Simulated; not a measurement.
```yaml
atoms:
  - { symbol: C, position_ang: [-1.4084, -0.6291, -0.6123] }
  - { symbol: N, position_ang: [0.7539, 0.3481, 0.5297] }
  - { symbol: Al, position_ang: [0.0148, -1.4183, 0.3602] }
  - { symbol: S, position_ang: [-0.5564, 0.6778, -0.4167] }
  - { symbol: H, position_ang: [0.0064, 1.4003, -1.4633] }
  - { symbol: H, position_ang: [-1.1022, 1.8025, 0.1667] }
  - { symbol: H, position_ang: [1.6221, 0.8577, 0.3939] }
  - { symbol: H, position_ang: [0.6069, -2.7552, 0.9415] }
```

Geometry: PBE0-D4/def2-TZVP.

All numbers below come from an electronic-structure code, RKS PBE0-D4/def2-TZVPP.

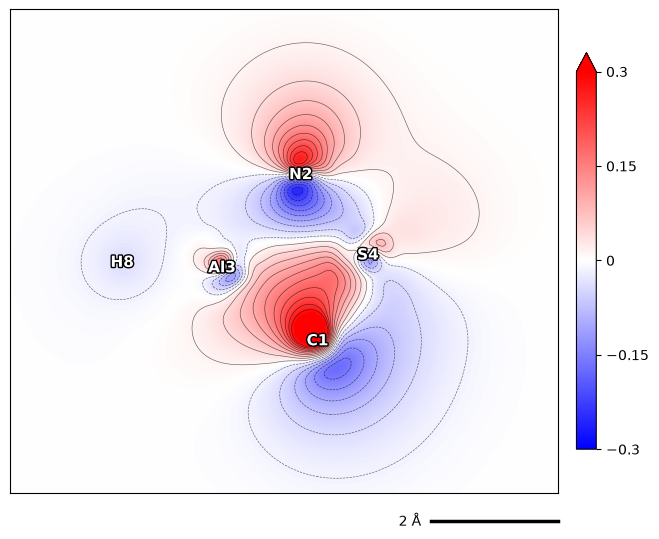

CH₄AlNS. The HOMO on the plane of atoms Al3, N2 and S4 (values in Å⁻³ᐟ²; the overall sign is arbitrary).

Q: What is the character of this orbital?

A: It lies mainly on C1 (about 50 %), S4 (about 20 %), Al3 (about 15 %) and N2 (about 10 %). Its energy is −5.96 eV.

Cost: the PBE0-D4/def2-TZVPP run behind this (8 atoms in its input) took 2.3 s of wall time on 2 threads of Intel Xeon 6975P-C. The host was shared with other jobs. The program was a development build.
